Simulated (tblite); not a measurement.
Run report: CH4ClNSi (charge −1), property calculation

System: CH4ClNSi, charge −1, multiplicity 2.
Method: IPEA1-xTB, R-SCC (tblite 0.8.0).

The geometry is that of the parent species in another charge or spin state. The geometry comes from this level: PBE0-D4/def2-TZVP.

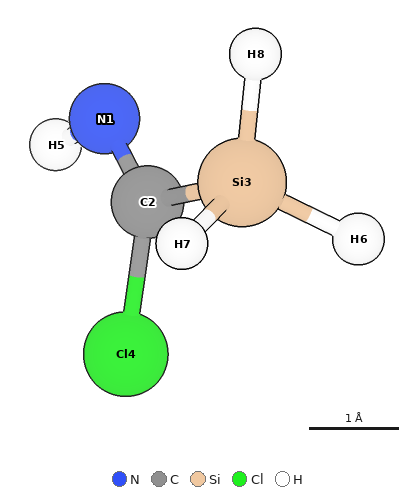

**Figure 1.** The structure (ball-and-stick view, seen at a tilt; atoms are numbered from 1 in the order of the input). Bond lengths as drawn: C–Cl 1.79 Å, C–N 1.25 Å, C–Si 1.89 Å, H–N 1.02 Å and H–Si 1.48 Å.

Input (job.py)
```python
"""IPEA1-xTB single point with population analysis"""
import json
import numpy as np
from tblite.interface import Calculator
from tblite.interface import symbols_to_numbers

symbols = list(map(str, np.loadtxt("geom.xyz", skiprows=2, usecols=0, dtype=str, ndmin=1)))
numbers = np.array(symbols_to_numbers(symbols))
positions = np.loadtxt("geom.xyz", skiprows=2, usecols=(1, 2, 3), ndmin=2) / 0.5291772

calculator = Calculator("IPEA1-xTB", numbers, positions, charge=-1, uhf=1)
calculator.set("accuracy", 0.1)
calculator.set("max-iter", 100)
calculator.add("bond-orders")
calculator.add("molecular-multipoles")
res = calculator.singlepoint()

thr = 0.3
print(f"E(total): {res.get('energy'):.8f} Eh")
eps = np.atleast_2d(res.get("orbital-energies")) * 27.211386
occ = np.atleast_2d(res.get("orbital-occupations"))
filled = occ.sum(axis=0) if eps.shape[0] == 1 else occ[0]
homo = np.nonzero(filled > 0.5)[0].max()
print(f"HOMO {eps[0, homo]:.4f} eV")
if homo + 1 < eps.shape[1]:
    print(f"LUMO {eps[0, homo + 1]:.4f} eV, gap {eps[0, homo + 1] - eps[0, homo]:.4f} eV")
mu = res.get("dipole") * 2.541746
print(f"Dipole moment: {np.linalg.norm(mu):.4f} D, components " + " ".join(f"{c:.4f}" for c in mu))
q = res.get("charges")
print("atom     charge    atomic energy/Eh")
for i, (s, e) in enumerate(zip(symbols, res.get("energies"))):
    print(f"{s:<2}{i + 1:<3} {q[i]:9.4f} {e:14.6f}")
bo = res.get("bond-orders")
bo = bo[..., 0] if bo.ndim == 3 else bo
print("Wiberg-Mayer bond orders above {}:".format(thr))
for i in range(len(symbols)):
    for k in range(i):
        if bo[i, k] > thr:
            print(f"  {symbols[k]}{k + 1}-{symbols[i]}{i + 1}  {bo[i, k]:.3f}")
print("traceless quadrupole (xx xy yy xz yz zz, e bohr^2):", np.round(res.get("quadrupole"), 4))
out = {k: np.asarray(res.get(k)).tolist() for k in ("energy", "gradient", "charges", "dipole", "orbital-energies", "orbital-occupations", "bond-orders", "energies", "quadrupole")}
out.update(symbols=symbols, positions=(positions * 0.529177210903).tolist())
json.dump(out, open("results.json", "w"))
```

File geom.xyz
```
8

N     -0.134000     1.454700    -0.961900
C     -0.418500     0.335400    -0.490000
Si     0.653400    -0.598300     0.760300
Cl    -1.899100    -0.560600    -0.931300
H     -0.820600     1.817500    -1.623900
H      1.022600    -1.900500     0.155700
H     -0.163500    -0.822600     1.976900
H      1.851900     0.217300     1.058400
```

Command:
```bash
python job.py
```

What the program printed
```
------------------------------------------------------------
  cycle        total energy    energy error   density error
------------------------------------------------------------
      1     -14.58120375436  -1.4720846E+01   5.2187259E-01
      2     -14.68037227671  -9.9168522E-02   3.3934518E-01
      3     -14.73705799673  -5.6685720E-02   2.3841894E-01
      4     -14.87857391543  -1.4151592E-01   5.3092648E-02
      5     -14.88523790142  -6.6639860E-03   1.2018555E-02
      6     -14.88549608856  -2.5818714E-04   4.6512897E-03
      7     -14.88553999486  -4.3906292E-05   6.8042701E-04
      8     -14.88554012632  -1.3146670E-07   2.3946312E-04
      9     -14.88554025818  -1.3185864E-07   6.1898814E-05
     10     -14.88554027328  -1.5093883E-08   1.3244097E-05
     11     -14.88554027365  -3.7788261E-10   3.1679692E-06
     12     -14.88554027369  -3.2548186E-11   4.3433915E-07
------------------------------------------------------------

 total:                                   0.005 sec
E(total): -14.88554027 Eh
HOMO -2.4277 eV
LUMO -1.6561 eV, gap 0.7716 eV
Dipole moment: 2.5358 D, components 1.9100 -0.4470 1.6070
atom     charge    atomic energy/Eh
N 1     -0.4130      -3.715395
C 2      0.0475      -2.390417
Si3     -0.1201      -2.097167
Cl4     -0.3597      -4.459592
H 5      0.1080      -0.577193
H 6     -0.0874      -0.546003
H 7     -0.0875      -0.546010
H 8     -0.0878      -0.553764
Wiberg-Mayer bond orders above 0.3:
  N1-Si3  0.992
  C2-Cl4  0.959
traceless quadrupole (xx xy yy xz yz zz, e bohr^2): [-2.9729 -9.2806 -0.4025 -5.8969  1.6045  3.3754]
```

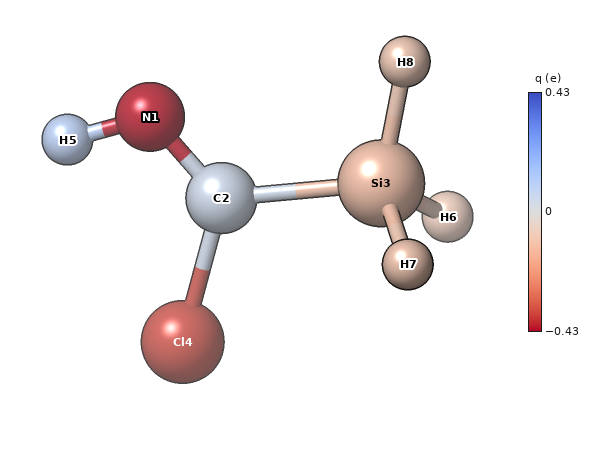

**Figure 2.** Mulliken charges, as the colour of each atom (ball-and-stick view, seen at a tilt; atoms are numbered from 1 in the order of the input). By element: N −0.41, C +0.05, Si −0.12, Cl −0.36 and H −0.09 to +0.11 e.

Results in brief

| quantity | value |
| --- | --- |
| outcome | converged |
| total energy | −14.885540 hartree |
| basis functions | 36 |
| largest force | 7.313 eV/Å |
| hardware | 1 thread of Arm Neoverse V1, 24 GiB of memory available, shared host |
| peak memory | 0.11 GiB |

Remarks

Settings noted for this run: accuracy; max_iter.

Run time: the tblite run behind this (8 atoms in its input) took 0.16 s on one thread of Arm Neoverse V1. The machine was shared, so the time is rough.
